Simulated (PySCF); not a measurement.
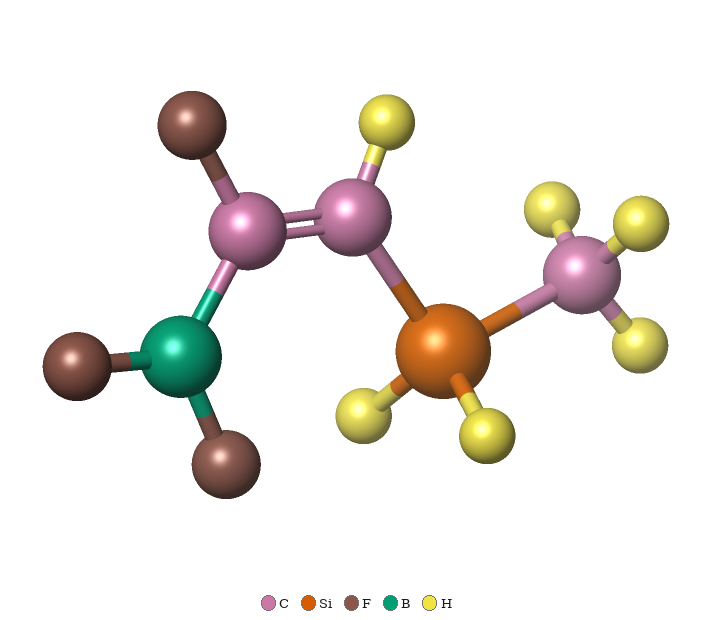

The geometry was computed by an optimisation with GFN2-xTB. No frequency run is at hand to confirm it as a minimum. Method: PBE0/def2-SVPD, gas phase (PySCF 2.14.0). Excitations: vertical, linear response.

Give the mean static polarisability at this level.

77.7 bohr³.

Give the LUMO energy (Kohn–Sham orbital) at this level.

−2.05 eV.

Give the dipole moment at this level.

2.51 D.

Estimate the lowest vertical singlet excitation.

5.67 eV.

The geometry is semi-empirical. Around B, Si such bond lengths and angles can be off by a tenth of an ångström or more and by several degrees, and values that hang on the shape move with them.

The TDDFT PBE0/def2-SVPD run behind this (14 atoms in its input) took 95 s of wall time on one thread of Intel Xeon at 2.5 GHz, with a peak memory of 0.86 GiB. The host was shared with other jobs.
